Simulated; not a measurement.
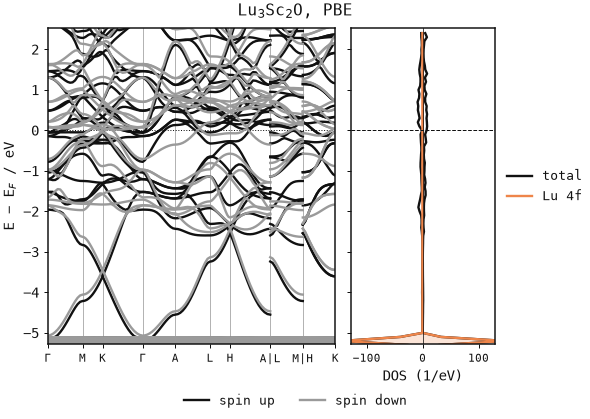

Band structure and density of states. Energies are counted from the Fermi level. The partial curves are projected on Löwdin-orthogonalised atomic shells. Spin-down states are drawn negative.

Q: What lattice type does the k path imply?

A: A hexagonal (primitive) lattice: the path Γ–M–K–Γ–A–L–H–A|L–M|H–K runs through the special points of its Brillouin zone.

The input:

```
crystal:
  lattice:
    - [6.059512173, 0.0, 0.0]
    - [-3.0297560865, 5.2476914764, 0.0]
    - [0.0, 0.0, 5.599019921]
  atoms:
    - { symbol: Lu, position: [0.5, 0.0, 0.5] }
    - { symbol: Lu, position: [0.5, 0.5, 0.5] }
    - { symbol: Lu, position: [0.0, 0.5, 0.5] }
    - { symbol: Sc, position: [0.3333333333, 0.6666666667, 0.0], spin: 0.41 }
    - { symbol: Sc, position: [0.6666666667, 0.3333333333, 0.0], spin: 0.41 }
    - { symbol: O, position: [0.0, 0.0, 0.0], spin: -0.47 }
basis:
  ecutwfc: 420
kpoints:
  mp_grid: { grid: [6, 6, 8] }
  band_path:
    path:
      - [[0.0, 0.0, 0.0], [0.5, 0.0, 0.0], [0.33333333, 0.33333333, 0.0], [0.0, 0.0, 0.0], [0.0, 0.0, 0.5], [0.5, 0.0, 0.5], [0.33333333, 0.33333333, 0.5], [0.0, 0.0, 0.5]]
      - [[0.5, 0.0, 0.5], [0.5, 0.0, 0.0]]
      - [[0.33333333, 0.33333333, 0.5], [0.33333333, 0.33333333, 0.0]]
    npoints: 14
hamiltonian:
  xc: pbe
scf:
  occupations: { method: gaussian, width: 0.1 }
  n_extra_bands: 15
output:
  forces: true
  stress: true
  eigenvalues: true
  populations: true
  dos: { projected: true, de: 0.02, nscf_kmesh: { grid: [8, 8, 10] } }
  bader: true
  write_density: true
  write_potential: true
  elf: true
  volumetric_format: npy
magnetization:
  spin_polarized: true
checkpoint:
  read: start.run
  write: ck
  compress: false
  write_wavefunctions: false
  write_every: 100000
```

Command:
```bash
dft run input.yaml --threads 1 --pin off --max-ram 2560MiB --backend cpu --events-out ev --progress --plain --runs-dir out
```

Q: Is there a gap at the Fermi level?

A: A metal: bands cross the Fermi level along this path.

Q: What is the density of states at the Fermi level?

A: The density of states at the Fermi level is about 11 per eV and cell (mean within 0.25 eV), or 1.8 per atom.

The structure is an invented one, so it need not be a known or stable phase. Spin-orbit coupling is left out, which matters for Lu.

Time and hardware: the run behind this (6 atoms in its input, 3 SCF iterations) took 2.6 min of wall time on one thread of Intel Xeon Platinum 8488C (Sapphire Rapids), with a peak memory of 1.5 GiB. The host was shared, so the time is rough. The program was a development build.
